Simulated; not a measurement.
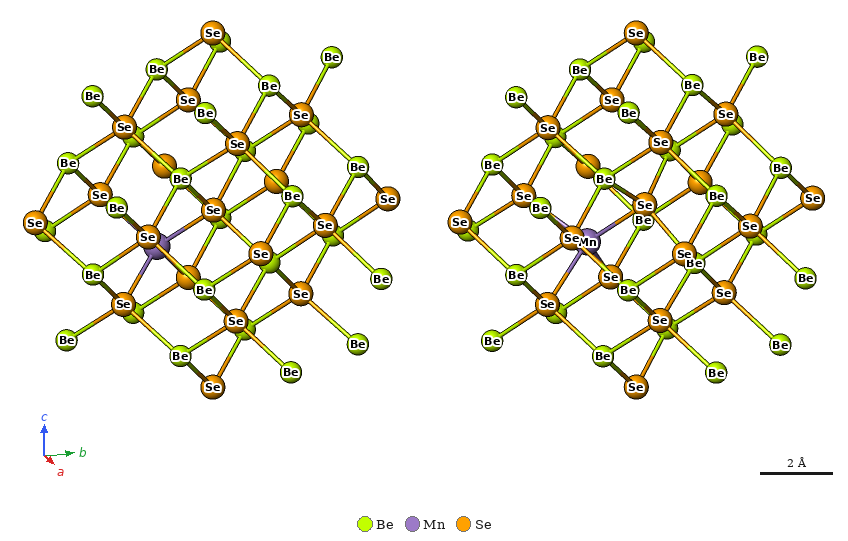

Two geometries of a defect cell of composition Be₃₁MnSe₃₂ (cell charge −1), drawn at one scale. One is the start of a relaxation, the other its converged end. A ball-and-stick model of the atoms within 5.8 Å of the atom that moves most (axes of the cell of the calculation (origin shifted)), seen slightly off an axis.

All numbers below come from DFT, PBEsol, PAW, plane waves. (plane-wave cutoff 420 eV; k-point mesh 1 × 1 × 1; mesh shifted by (0.25, 0.25, 0.25); no spin polarisation; atoms relaxed in a fixed cell; force threshold 0.03 eV/Å; at most 80 steps)

Question: Which geometry has the lower energy?

Answer: The right one is the relaxed one. The atoms of the start lie slightly off their symmetric places, so part of the fall in energy undoes that. After 5 geometry steps the energy has fallen by 0.588 eV per cell of the calculation. The largest force component goes from 1 to 0.028 eV/Å. The largest move is that of a Se atom, 0.31 Å along [1 1 1]. Largest moves by element: Se 0.31 Å, Mn 0.26 Å, Be 0.07 Å. The cell stays as it was. Some distances before and after: Mn–Se 2.224 → 2.319 Å, Be–Se 2.277 → 2.185 Å, Be–Se 2.254 → 2.185 Å, Be–Se 2.171 → 2.240 Å. Bond angles that change, for instance: Be–Se–Mn 109.5° → 117.8°, Se–Mn–Se 109.1° → 100.9°, Be–Se–Mn 109.8° → 101.9°. The run took 4.7 s on 1 × NVIDIA GB200 with 8 threads of Arm Neoverse-V2, peak memory 1.9 GiB.

Limits of the set-up: an element that often carries a moment was run without spin polarisation; the cell is charged, on a uniform background, and energies carry no finite-size correction.
